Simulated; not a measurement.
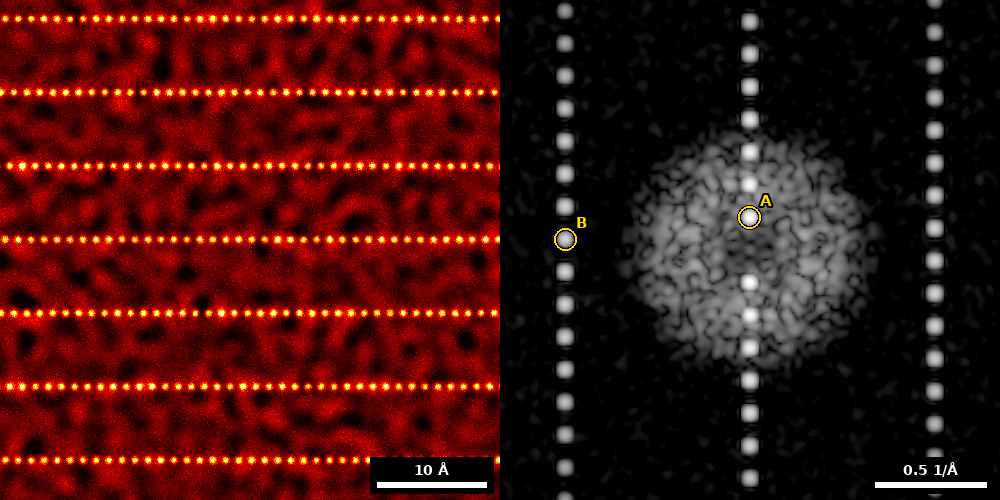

HAADF-like image of a crystal. Simulation: incoherent imaging, intensity Z^1.7 per atom, probe width 0.50 Å, thin sample. The probe carries 25 % of its weight in a tail 2.5 times as wide. Shot noise and the speckle of an amorphous layer were added.

The right panel is the modulus of the image's Fourier transform on a logarithmic scale.

Q: Which lattice spacings do the marked spots stand for, and what angle do A and B enclose?

A: 6.8 Å, B: 1.2 Å; A and B enclose about 87°.

The crystal is LiPaO2 (R-3m, No. 166) along [310]; the spots are (003) and (1 -3 1). Structure used: the geometry relaxed at fixed volume with the program, DFT PBEsol, scalar-relativistic, plane waves, PAW; the starting structure was generated, so it need not be a known form of this composition.

Run time: the PBEsol fixed-volume relaxation behind this (4 atoms in its input) needed 45 s of wall time on 4 threads of Arm Neoverse N1, with a peak memory of 0.67 GiB. The host was shared with other jobs. The program was a development build.
